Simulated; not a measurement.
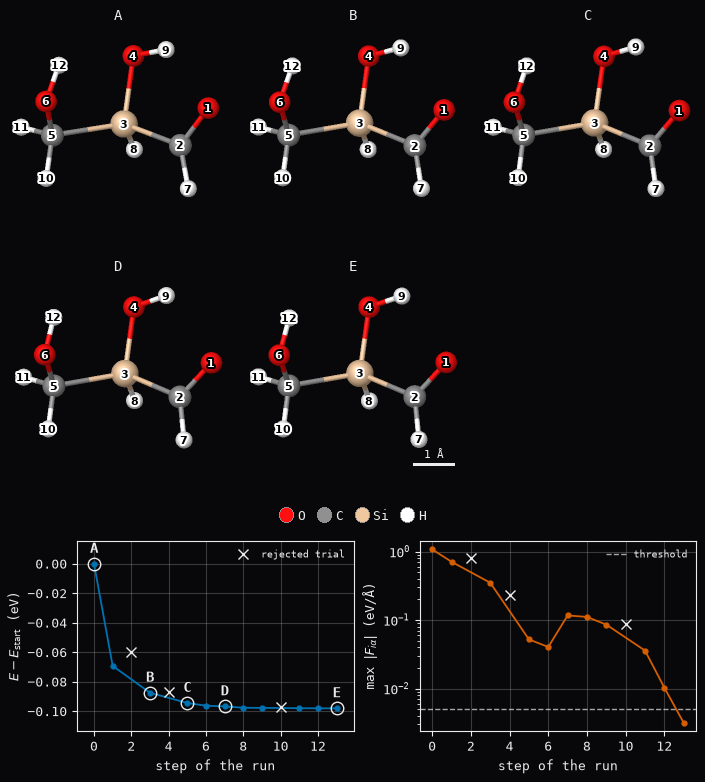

Frames of a relaxation of C2H6O3Si, marked on the history of the run. Style: ball-and-stick. Shown face on.

The start comes from PBE-D4/def2-SVP.

The calculation used RKS PBE0-D4/def2-TZVP.

Input file:
```yaml
crystal:
  periodic: [false, false, false]
  atoms:
    - {symbol: O, position_ang: [-2.200348, -1.010110, -0.754753]}
    - {symbol: C, position_ang: [-1.210433, -0.517519, -1.285652]}
    - {symbol: Si, position_ang: [0.432722, -0.615903, -0.249365]}
    - {symbol: O, position_ang: [-0.177083, -1.339738, 1.144356]}
    - {symbol: C, position_ang: [1.051184, 1.093355, 0.308193]}
    - {symbol: O, position_ang: [0.059180, 1.651199, 1.161459]}
    - {symbol: H, position_ang: [-1.305518, -0.040666, -2.309418]}
    - {symbol: H, position_ang: [1.463828, -1.444601, -0.970544]}
    - {symbol: H, position_ang: [-1.117178, -1.567896, 0.946167]}
    - {symbol: H, position_ang: [1.188372, 1.776733, -0.557651]}
    - {symbol: H, position_ang: [2.056859, 1.010793, 0.794634]}
    - {symbol: H, position_ang: [-0.164486, 0.949353, 1.806374]}
basis:
  gaussian: {orbitals: def2-TZVP}
hamiltonian: {xc: pbe0, dispersion: d4}
relax: {f_tol: 0.005, max_steps: 150}
```

Run as
```bash
dft run in.yaml --threads 4 --pin off --events-out ev --progress --plain --max-ram 10444MiB
```

Question: What happens along the run?

Answer: H9 moves most after the best rigid fit: 0.19 Å. By element the largest moves are H 0.19 Å, O 0.11 Å, Si 0.05 Å, C 0.04 Å. Among the contacts that change: Si3–O4 1.685 → 1.644 Å, Si3–C5 1.901 → 1.879 Å, O4–H9 0.987 → 0.965 Å, C2–Si3 1.945 → 1.924 Å. Bond angles that change, for instance: Si3–O4–H9 106.1° → 112.0°, C2–Si3–O4 99.0° → 102.7°, Si3–C5–O6 107.6° → 110.4°. The energy falls by 0.098 eV in 10 accepted moves (13 points after the start). Largest force component: 1.1 eV/Å at the start, 0.0032 eV/Å at the end. The line search rejected the trial steps at points 2, 4, 10 of the run, counted from 0. Cost: 3.4 min on 4 threads of Intel Xeon @ 2.50GHz (shared host). From step 0 to 3: H9 moves most (0.07 Å), energy −0.087 eV. From step 3 to 5: H9 moves most (0.03 Å), energy −0.007 eV. From step 5 to 7: H9 moves most (0.09 Å), energy −0.002 eV. From step 7 to 13: H12 moves most (0.03 Å), energy −0.001 eV.

```csv
step,"E − E(0), eV","largest force component, eV/Å",note
0,0.0000,1.0754,
1,-0.0692,0.7097,
2,-0.0599,0.8029,rejected
3,-0.0874,0.3505,
4,-0.0866,0.2295,rejected
5,-0.0944,0.0522,
6,-0.0962,0.0405,
7,-0.0967,0.1169,
8,-0.0976,0.1111,
9,-0.0977,0.0859,
10,-0.0973,0.0871,rejected
11,-0.0979,0.0359,
12,-0.0980,0.0103,
13,-0.0980,0.0032,
```
